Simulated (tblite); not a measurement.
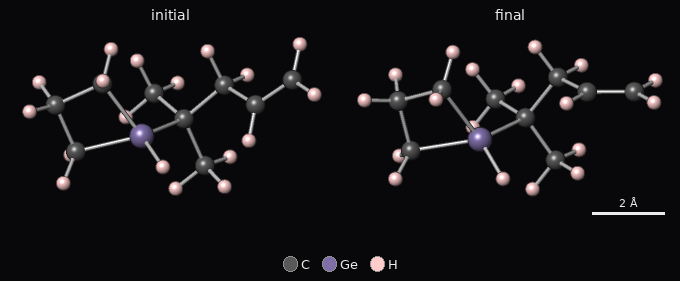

The structure of C$_{9}$H$_{18}$Ge before (left) and after (right) a relaxation, at one scale.

Style: ball-and-stick. Shown from a free direction.

Method: GFN2-xTB geometry optimisation, gas phase (tblite 0.8.0). 

> What changed between the two?

After 143 geometry steps the energy has fallen by 0.601 eV. The atom that moves furthest after the best rigid fit is an H atom (1.36 Å). By element the largest moves are H 1.36 Å, C 0.47 Å, Ge 0.12 Å. Near-neighbour distances that change, for instance: C–Ge 1.928 → 2.006 Å, C–Ge 1.975 → 2.045 Å, C–H 1.117 → 1.088 Å, C–C 1.549 → 1.522 Å. Bond angles that change, for instance: Ge–C–H 112.2° → 121.4°, Ge–C–H 112.7° → 120.8°, C–Ge–H 118.2° → 110.9°. Among other motions, torsion angles change about C–C by about 60°, C–C by about 20°, C–C by about 20°.

The GFN2-xTB geometry optimisation behind this (28 atoms in its input) took 3.5 s of wall time on one thread of AMD EPYC, with a peak memory of 0.18 GiB. The host was shared with other jobs, which can slow a run.
